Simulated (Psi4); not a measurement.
**Run report: CH3F, single-point calculation**

CH3F, SMILES CF, computed with PBE/def2-SVP, RKS, dispersion D3(BJ) (Psi4 1.11).

The geometry comes from this level: PBE0-D4/def2-TZVP.

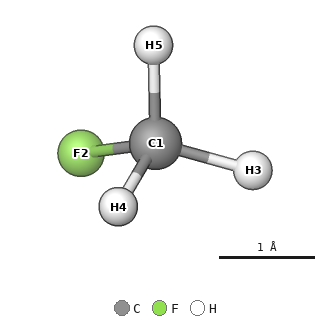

*The input geometry (ball-and-stick view, seen at a tilt; atoms are numbered from 1 in the order of the input).*

Bond lengths as drawn: C–F 1.38 Å and C–H 1.09 Å.

## Input file (input.dat)
```
memory 1600 mb

molecule {
  C
  F 1 1.376346
  H 1 1.092286 2 109.08614
  H 1 1.092399 3 109.85294 2 119.52673
  H 1 1.092356 3 109.85749 4 120.94754
  symmetry c1
}


e_tot = energy("pbe-d3bj/def2-SVP")
```

Launched with:
```bash
psi4 -i input.dat -o output.dat -n 1
```

## Log
```
Psi4 1.11 release

   => Loading Basis Set <=

    Name: DEF2-SVP
    Role: ORBITAL
    Keyword: BASIS

   => PBE-D3(BJ): Empirical Dispersion <=

        s6 =       1.000000
        s8 =       0.787500
        a1 =       0.428900
        a2 =       4.440700

         ---------------------------------------------------------
                                   SCF
                              RKS Reference
                        1 Threads,   1525 MiB Core
         ---------------------------------------------------------

  ==> Geometry <==

    Molecular point group: c1
    Full point group: C1

    Geometry (in Angstrom), charge = 0, multiplicity = 1:

       Center              X                  Y                   Z               Mass
    ------------   -----------------  -----------------  -----------------  -----------------
         C            0.000001540127     0.000004337884    -0.736833047858    12.000000000000
         F            0.000001540127     0.000004337884     0.639512952142    18.998403162730
         H            0.000001540127     1.032245234907    -1.093998886523     1.007825032230
         H           -0.894030924800    -0.516165860719    -1.094058261037     1.007825032230
         H            0.893982013873    -0.516212797622    -1.093989053418     1.007825032230

  Running in c1 symmetry.

  Rotational constants: A =      5.23213  B =      0.86385  C =      0.86384 [cm^-1]
  Rotational constants: A = 156855.29173  B =  25897.44944  C =  25897.35710 [MHz]
  Nuclear repulsion =   37.451250004556712

  Charge       = 0
  Multiplicity = 1
  Electrons    = 18
  Nalpha       = 9
  Nbeta        = 9

  ==> Algorithm <==

  SCF Algorithm Type is DF.
  DIIS enabled.
  MOM disabled.
  Fractional occupation disabled.
  Guess Type is SAD.
  Energy threshold   = 1.00e-06
  Density threshold  = 1.00e-06
  Integral threshold = 1.00e-12

  ==> Primary Basis <==

  Basis Set: DEF2-SVP
    Blend: DEF2-SVP
    Number of shells: 21
    Number of basis functions: 43
    Number of Cartesian functions: 45
    Spherical Harmonics?: true
    Max angular momentum: 2

  ==> DFT Potential <==

   => LibXC <=

    Version 7.1.2

   => Composite Functional: PBE-D3BJ2B <=

    PBE GGA Exchange-Correlation Functional

    Deriv               =              1
    GGA                 =           TRUE
    Meta                =          FALSE

    Exchange Hybrid     =          FALSE
    MP2 Hybrid          =          FALSE

   => Exchange Functionals <=

    1.0000     XC_GGA_X_PBE

   => Correlation Functionals <=

    1.0000     XC_GGA_C_PBE

   => LibXC Density Thresholds  <==

    XC_GGA_C_PBE:  1.00E-12
    XC_GGA_X_PBE:  1.00E-15

   => Molecular Quadrature <=

    Radial Scheme          =       TREUTLER
    Pruning Scheme         =           NONE
    Nuclear Scheme         =       TREUTLER

    Blocking Scheme        =         OCTREE
    BS radius alpha        =              1
    Pruning alpha          =              1
    Radial Points          =             75
    Spherical Points       =            302
    Total Points           =         109290
    Total Blocks           =            872
    Max Points             =            256
    Max Functions          =             43
    Weights Tolerance      =       1.00E-15

   => Loading Basis Set <=

    Name: (DEF2-SVP AUX)
    Role: JKFIT
    Keyword: DF_BASIS_SCF

  ==> Integral Setup <==

  DFHelper Memory: AOs need 0.004 GiB; user supplied 0.988 GiB.
  SCF_SUBTYPE=INCORE selected. In-core MEM_DF algorithm will be used.
  Using in-core AOs.

  ==> MemDFJK: Density-Fitted J/K Matrices <==

    J tasked:                   Yes
    K tasked:                    No
    wK tasked:                   No
    Memory [MiB]:              1011
    Algorithm:                 Core
    Schwarz Cutoff:           1E-12
    Mask sparsity (%):       0.0000
    Fitting Condition:        1E-10

   => Auxiliary Basis Set <=

  Basis Set: (DEF2-SVP AUX)
    Blend: DEF2-UNIVERSAL-JKFIT
    Number of shells: 68
    Number of basis functions: 206
    Number of Cartesian functions: 242
    Spherical Harmonics?: true
    Max angular momentum: 4

  Cached 100.0% of DFT collocation blocks in 0.130 [GiB].

  Minimum eigenvalue in the overlap matrix is 1.4477791974E-02.
  Reciprocal condition number of the overlap matrix is 3.0812321120E-03.
    Using symmetric orthogonalization.

  ==> Pre-Iterations <==

  SCF Guess: Superposition of Atomic Densities via on-the-fly atomic UHF (no occupation information).

   -------------------------
    Irrep   Nso     Nmo
   -------------------------
     A         43      43
   -------------------------
    Total      43      43
   -------------------------

  ==> Iterations <==

                           Total Energy        Delta E     RMS |[F,P]|

   @DF-RKS iter SAD:  -139.13821565440654   -1.39138e+02   0.00000e+00
   @DF-RKS iter   1:  -139.34097837833687   -2.02763e-01   1.17060e-02 ADIIS/DIIS
   @DF-RKS iter   2:  -139.26354826285959    7.74301e-02   1.42022e-02 ADIIS/DIIS
   @DF-RKS iter   3:  -139.47287824531608   -2.09330e-01   1.07686e-03 ADIIS/DIIS
   @DF-RKS iter   4:  -139.47332513585312   -4.46891e-04   6.74237e-04 ADIIS/DIIS
   @DF-RKS iter   5:  -139.47358672097138   -2.61585e-04   1.31588e-04 ADIIS/DIIS
   @DF-RKS iter   6:  -139.47359874989303   -1.20289e-05   6.75159e-06 DIIS
   @DF-RKS iter   7:  -139.47359878375647   -3.38634e-08   9.48933e-07 DIIS
  Energy and wave function converged.

  ==> Post-Iterations <==

   Electrons on quadrature grid:
      Ntotal   =   18.0000055731 ; deviation = 5.573e-06

    Orbital Energies [Eh]
    ---------------------

    Doubly Occupied:

       1A    -24.229361     2A     -9.959762     3A     -1.057796
       4A     -0.617898     5A     -0.424888     6A     -0.417374
       7A     -0.417357     8A     -0.275970     9A     -0.275963

    Virtual:

      10A      0.051859    11A      0.085168    12A      0.108338
      13A      0.108354    14A      0.413761    15A      0.413776
      16A      0.427000    17A      0.588036    18A      0.600786
      19A      0.600820    20A      0.617878    21A      1.002638
      22A      1.002656    23A      1.105294    24A      1.308286
      25A      1.308292    26A      1.442780    27A      1.653706
      28A      1.653962    29A      1.653994    30A      1.764949
      31A      1.821290    32A      1.821373    33A      2.093861
      34A      2.265880    35A      2.265893    36A      2.604943
      37A      2.754090    38A      2.754147    39A      3.028216
      40A      3.028231    41A      3.271063    42A      3.271087
      43A      3.664845

    Final Occupation by Irrep:
              A
    DOCC [     9 ]
    NA   [     9 ]
    NB   [     9 ]

  @DF-RKS Final Energy:  -139.47359878375647

   => Energetics <=

    Nuclear Repulsion Energy =             37.4512500045567123
    One-Electron Energy =                -266.4802788497138408
    Two-Electron Energy =                 106.3927780690723210
    DFT Exchange-Correlation Energy =     -16.8360549742057515
    Empirical Dispersion Energy =          -0.0012930334659130
    VV10 Nonlocal Energy =                  0.0000000000000000
    Total Energy =                       -139.4735987837564721

Computation Completed

Properties will be evaluated at   0.000000,   0.000000,   0.000000 [a0]

Properties computed using the SCF density matrix

 Multipole Moments:

 ------------------------------------------------------------------------------------
     Multipole            Electronic (a.u.)      Nuclear  (a.u.)        Total (a.u.)
 ------------------------------------------------------------------------------------

 L = 1.  Multiply by 2.5417464519 to convert [e a0] to [Debye]
 Dipole X            :          0.0000510           -0.0000459            0.0000052
 Dipole Y            :          0.0001485           -0.0001292            0.0000193
 Dipole Z            :          3.0369374           -3.6801054           -0.6431681
 Magnitude           :                                                    0.6431681

 ------------------------------------------------------------------------------------

	total time  =          5 seconds =       0.08 minutes

    Psi4 run time: 0:00:05.46
```

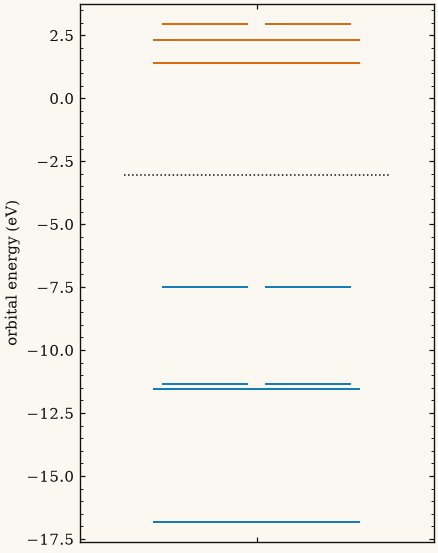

*Orbital energies near the frontier; the dotted line parts filled from empty levels, and levels within 0.02 eV of each other stand side by side.*

Highest filled −7.51 eV, lowest empty 1.41 eV, 8.92 eV apart.

## Summary

```tsv
quantity	value
outcome	converged
total energy	−139.473599 hartree
dispersion energy	−0.001293 hartree
basis functions	43
HOMO	−7.51 eV
LUMO	1.41 eV
dipole moment	1.63 D
hardware	1 thread of AMD EPYC (Zen 3), 192 GiB of memory available, shared host
wall time	7.5 s
peak memory	0.34 GiB
```
